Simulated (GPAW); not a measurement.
# Eigenchannels: Au chain with one H atom in line

The transmission of an Au chain with one H atom in line is taken apart here into eigenchannels, independent ways through the junction (PBE in GPAW, DZP basis). They are numbered by size at each energy, so that one number can stand for different waves at different energies. At some energies further channels pass something, which are left out here. The atoms stand where they were built, without relaxation. Spin–orbit coupling is left out. Both spins are treated alike.

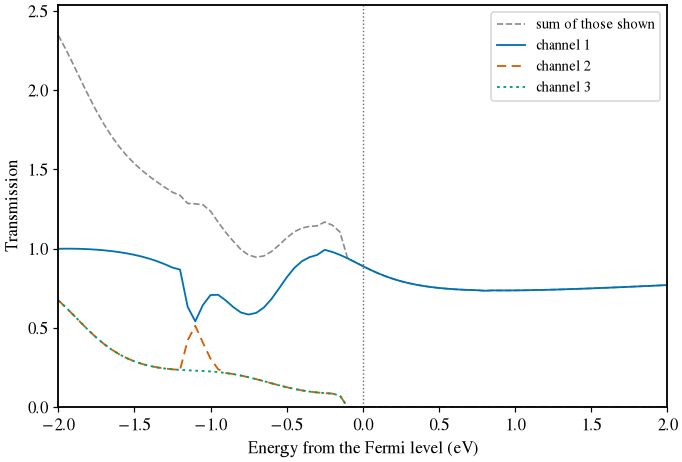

At the Fermi level channel 1, channel 2 and channel 3 pass 0.89, 0.00 and 0.00 of an electron wave for each spin; at low temperature practically all the current takes one of them. In this window channel 2 passes more than a tenth only up to −0.40 eV. The leads are straight, evenly spaced chains, which a free chain of such atoms needn't be.

Unless a measurement is named, the values are calculated.

The run (GPAW, transmission, PBE, LCAO, HAu10, 11 atoms, k-mesh 1×1×3, basis dzp, transverse mesh 1×1) took 26 s on 1 thread of Arm Neoverse V2, shared host.
